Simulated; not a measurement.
**ClF2HSi···H2O: density, localisation and related maps**

Input file:

```
crystal:
  periodic: [false, false, false]
  atoms:
    - {symbol: Si, position_ang: [-0.966960, 0.715446, -0.226053]}
    - {symbol: O, position_ang: [1.515996, -1.060232, 0.611169]}
    - {symbol: F, position_ang: [-1.220216, -0.823824, -0.482600]}
    - {symbol: F, position_ang: [0.355230, 1.136744, -0.983973]}
    - {symbol: H, position_ang: [-2.084042, 1.463580, -0.811667]}
    - {symbol: H, position_ang: [2.077235, -0.680486, -0.069381]}
    - {symbol: Cl, position_ang: [-0.823432, 1.103981, 1.743174]}
    - {symbol: H, position_ang: [1.146089, -1.855209, 0.219331]}
basis:
  gaussian: {orbitals: def2-TZVPP}
hamiltonian: {xc: pbe0, dispersion: d4}
output: {orbitals: {seedname: orbitals}}
```

Launched as:

```sh
dft run in.yaml --threads 4 --pin off --events-out ev --progress --plain --max-ram 9574MiB
```

The product side of a reaction path; geometry: PBE0-D4/def2-TZVP.

Level of theory: RKS PBE0-D4/def2-TZVPP.

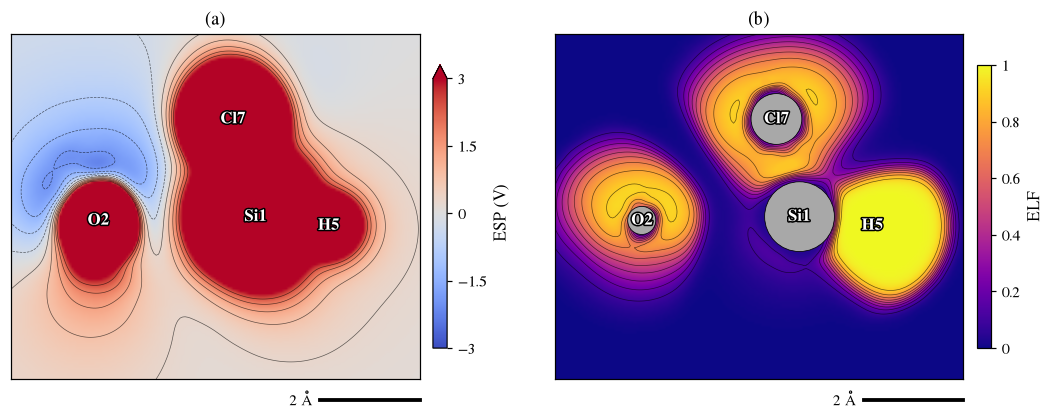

Figure 1. (a) molecular electrostatic potential; (b) ELF on the plane of atoms H5, Si1 and Cl7. Grey discs cover the atomic cores in the ELF map.

### Interpret the plot.

- The section cuts through Si, O, H and Cl sites.
- Si1···O2 (3.17 Å): the ELF dips to about 0 between them.
- Si–Cl (2.01 Å): the ELF peaks at about 0.90 between the atoms (a shared but strongly polarised pair).
- Si–H (1.47 Å): the ELF climbs to about 1 towards the hydrogen, as it does in any bond to H.
- The ELF also peaks beside O2 and Cl7, away from the bonds: lone-pair regions.
- Outside the dense part of the complex the potential is most negative (−2.2 V) near O2.

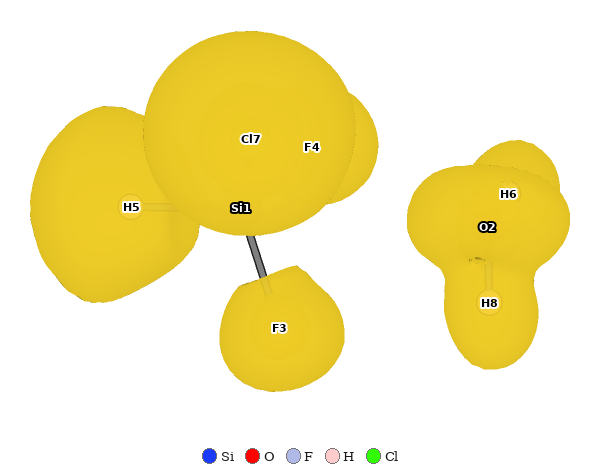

Figure 2. Isosurface of the electron localisation function at 0.75 (yellow), seen at an oblique angle. Only the valence region is drawn (cores and ρ < 0.01 e/Å³ removed).

### Describe the localisation domains.

The ELF exceeds this value in one region around a hydrogen nucleus, one region on Cl in which the atom's valence shell and bonds are merged, two regions wrapped around F (its lone pairs, merged into a ring or cap) and one joined region spread over several atoms (H, O), in which their bonds and any lone pairs are merged.


 Si–F (1.58 Å): the ELF peaks at about 0.85 in the valence shell of F, 0.6 Å from its nucleus, and is about 0.40 at the midpoint.

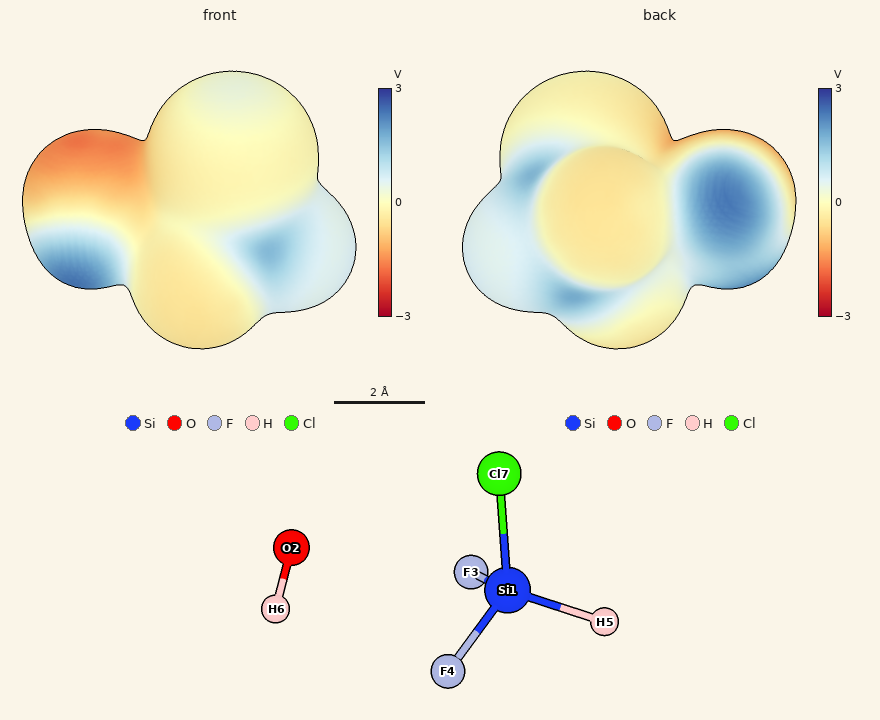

Figure 3. The electrostatic potential painted on the density surface at 0.002 e/bohr³, seen from the front and from behind; the colour scale runs from red (negative) to blue (positive). The bare structure is drawn below in the same view.

### Which sites attract a positive test charge, and which a negative one?

A positive charge is drawn to the negative regions and a negative charge to the positive ones. The most negative region (about −1.6 V) lies over O2, the most positive (about +2.3 V) over H6 and H8. Cl7 shows a σ-hole: about +0.3 V at the tip opposite its bond, against about −0.4 V on its flanks. O2 is a likely acceptor of a hydrogen bond.

Timing: a run of the PBE0-D4/def2-TZVPP calculation behind this (8 atoms in its input) took 3.8 s (wall time) on 4 threads of Intel Xeon Platinum 8259CL. The host was shared, so the time is rough. The program was a development build.
